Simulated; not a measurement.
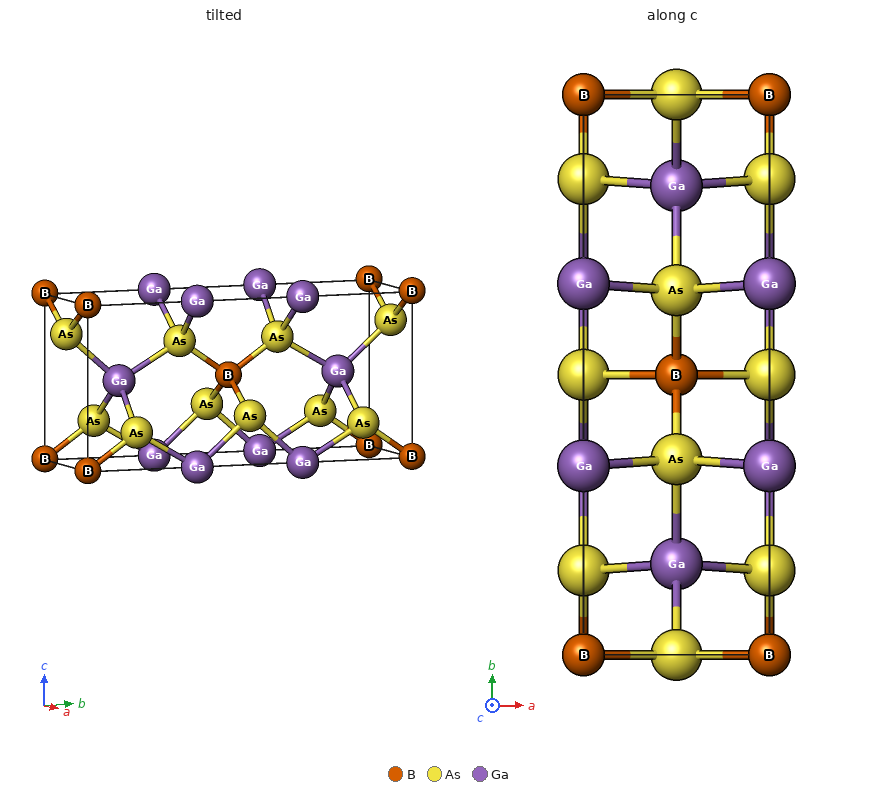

The image is a ball-and-stick drawing of a crystal, viewed slightly off an axis and along the c axis. The conventional unit cell is drawn as a box.

Ga₂BAs₃, space group Imm2 (No. 44), a = 3.773 Å, b = 11.367 Å, c = 5.431 Å, α = 90.00°, β = 90.00°, γ = 90.00°. The initial geometry was a structure type filled with these elements by a generator (whether the compound takes this form wasn't checked). Earlier steps of the study, as a rule a relaxation of our own, may have changed the cell and positions, so they can lie some per cent off the listed ones. It was run through an electronic-structure code as a DFT input.

This one geometry was computed with an electronic-structure code (DFT, plane waves, PAW) at five levels of theory: PBE, HSE06, r2SCAN, PBE0 and PBE with spin-orbit coupling. It was relaxed beforehand with r2SCAN.

> Which level gives the highest pressure at this volume, and what does that say about its equilibrium volume?

Highest: PBE (2.6 GPa) and PBE with spin-orbit coupling (2.6 GPa), which points to the largest equilibrium volume. Lowest, with the smallest volume: HSE06 (0.2 GPa), r2SCAN (0.0 GPa) and PBE0 (0.0 GPa). Levels within 0.5 GPa of each other can't be told apart.

> How does the band gap change with the level of theory?

PBE with spin-orbit coupling: a gap of 0.51 eV, indirect; PBE: a gap of 0.55 eV, indirect; r2SCAN: a gap of 0.79 eV, indirect; HSE06: a gap of 1.21 eV, indirect; PBE0: a gap of 1.84 eV, indirect.

> Collect the results in a table.

| level | cutoff (eV) | k-mesh of the run's cell | gap (eV) | pressure (GPa) |
| --- | --- | --- | --- | --- |
| PBE | 420 | 8×8×8 | 0.55 | 2.6 |
| HSE06 | 420 | 6×6×6 | 1.21 | 0.2 |
| r2SCAN | 500 | 8×8×8 | 0.79 | 0.0 |
| PBE0 | 420 | 6×6×6 | 1.84 | 0.0 |
| PBE with spin-orbit coupling | 420 | 8×8×8 | 0.51 | 2.6 |

Gaps are taken on the k-mesh, the band path or extra points of each run.

Timing: 5 timed runs behind this (inputs of 6 atoms) took 22 s to 7.5 min of wall time each (median 92 s), on 4 threads of Arm Neoverse V2. Among them: PBE band structure, 22 s; r2SCAN single point, 35 s; HSE06 single point, 7.2 min; PBE0 single point, 7.5 min. Launch command: `dft run input.yaml --threads 4 --pin off --max-ram 6451MiB --backend cpu --events-out ev --progress --plain --runs-dir out`. The times give a sense of scale, and aren't a controlled comparison. The hosts were shared, so the times are rough. The program was a development build.
